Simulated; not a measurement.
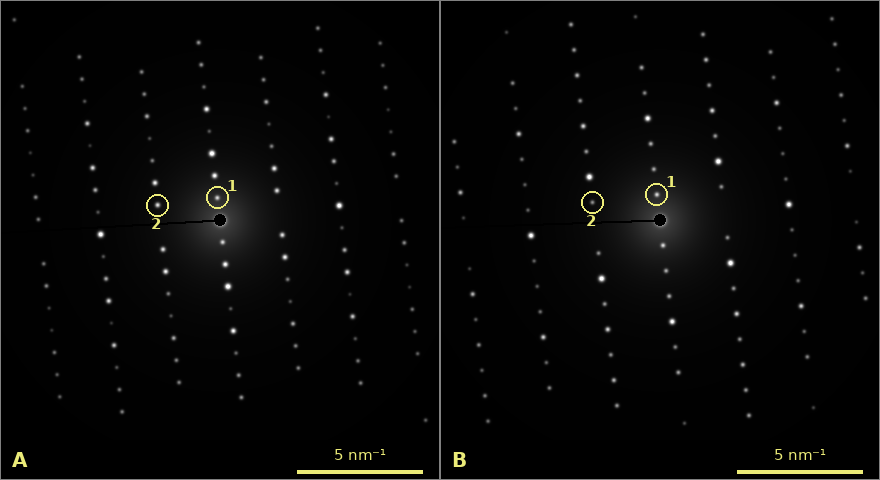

Kinematic electron diffraction patterns (300 kV, B = 0.5 Å², same scale) along [100] of the run's own cell, for the start and the end of one relaxation of ZrBrO2 with DFT, PAW plane waves, r2scan. k mesh 5×5×5. The start is a generated model structure, and the relaxation ends in the nearest stationary point of its symmetry, not necessarily the ground state. Spot 1 is 0 -1 0 and spot 2 is 0 -1 -1 in both.

Start structure:

```
Br O Zr
1.0
     3.95231    0.00000    0.00000
     1.97615   -9.72195    0.00000
     0.00000    0.00000   -3.83102
Br O Zr
2 4 2
Direct
  0.18534 0.62932 0.75000
  0.81466 0.37068 0.25000
  0.03554 0.92892 0.75000
  0.96446 0.07108 0.25000
  0.41922 0.16156 0.75000
  0.58078 0.83844 0.25000
  0.92182 0.15636 0.75000
  0.07818 0.84364 0.25000
```

**Which pattern belongs to the start structure, and which to the relaxed one?**

B is the start: its cell gives d(1) = 9.722 Å, d(2) = 3.564 Å and an angle of 68.5°. A is the relaxed structure, with d(1) = 11.137 Å (+14.6 %), d(2) = 3.882 Å (+8.9 %) and 69.6°.

**Name reflections whose intensity changes strongly on relaxation.**

0 7 0 comes into sight; 0 4 0 goes from 68 to 1.2 % of the strongest spot; 0 4 -2 goes from 25 to 0.28 % of the strongest spot; 0 4 -1 goes from 27 to 0.92 % of the strongest spot.

**What did the relaxation do to the structure and the energy?**

The volume changed by +13.8 % to 20.93 Å³ an atom; with the mean shift removed, the atoms moved by up to 1.39 Å relative to the cell; the space group stayed Cmcm (No. 63); the free energy fell by 230 meV an atom. Relaxed cell: a = 3.631 Å, b = 11.284 Å, c = 4.141 Å, α = 90.00°, β = 90.00°, γ = 80.74°.

Cost: the run behind this (8 atoms in its input) took 6.8 min (wall time) on 2 threads of Arm Neoverse V1, with a peak memory of 0.87 GiB. The command was `dft run input.yaml --threads 2 --pin off --max-ram 2560MiB --backend cpu --events-out ev --progress --plain --runs-dir out`. The host was shared, and the program was a development build.
